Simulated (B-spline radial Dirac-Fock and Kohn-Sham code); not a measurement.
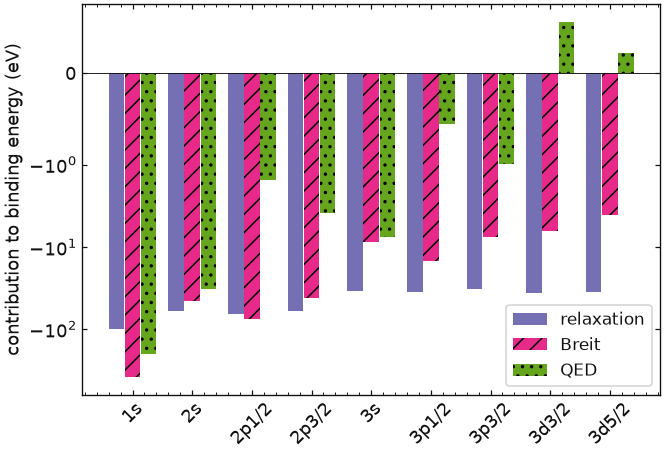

Bars give the relaxation, Breit and QED contributions (eV) to the binding energies of the deepest subshells, counted from the Koopmans value, on an axis that is logarithmic beyond ±1 eV. It refers to neutral Rn. Method: Dirac–Fock ΔSCF (average of configuration, Fermi nucleus, Breit and QED terms, no correlation) (computed with a B-spline radial code).

**For which subshell is the relaxation energy largest in size?**

1s, −99.8 eV.

**Which correction is largest for 1s?**

Breit, −380 eV.

**How does the QED term of 2p1/2 compare with that of 1s?**

−1.5 eV against −202 eV; the QED terms are weighted to the region near the nucleus, where s electrons have the most density.
